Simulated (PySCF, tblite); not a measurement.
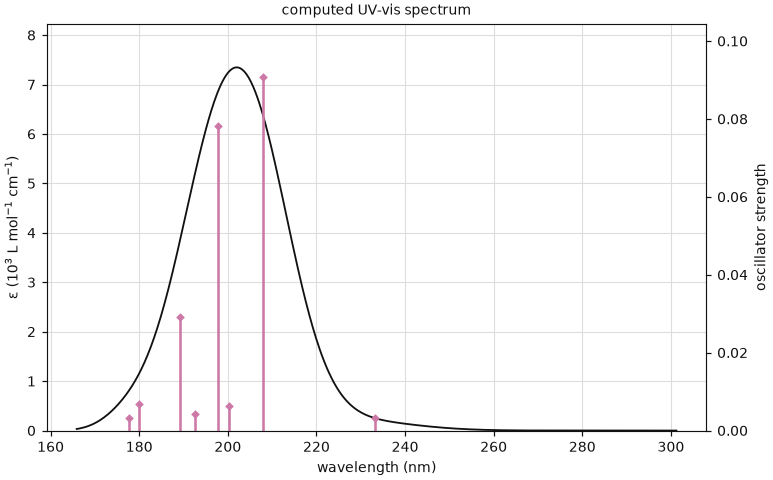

Vertical TDDFT excitations, CAM-B3LYP/def2-SVPD in PySCF, at a GFN2-xTB geometry (a minimum by its frequencies), gas phase. The lowest 8 singlet states are shown; each is broadened by a Gaussian of 1/e half-width 0.33 eV. Sticks give oscillator strengths (right axis).

Which molecule gives this spectrum?
A. C₂H₆B₂OSi, SMILES BC1=CO[Si@@H]1B
B. C₄H₈GeS, SMILES SCC#C[CH2][GeH3], singlet
C. C₄H₂BCl₂F₃, SMILES FB(F)C1=C(F)[C@@H]1C(Cl)Cl

Answer. Option B. Its lowest singlet lies at 5.32 eV (f = 0.003) and the brightest of those computed is S2 at 5.96 eV (208 nm), f = 0.091, mainly HOMO → LUMO+1 (68 %).

Known limits of this run: the tight-binding geometry is rougher than a DFT one and adds to the error; core orbitals are frozen in the response.
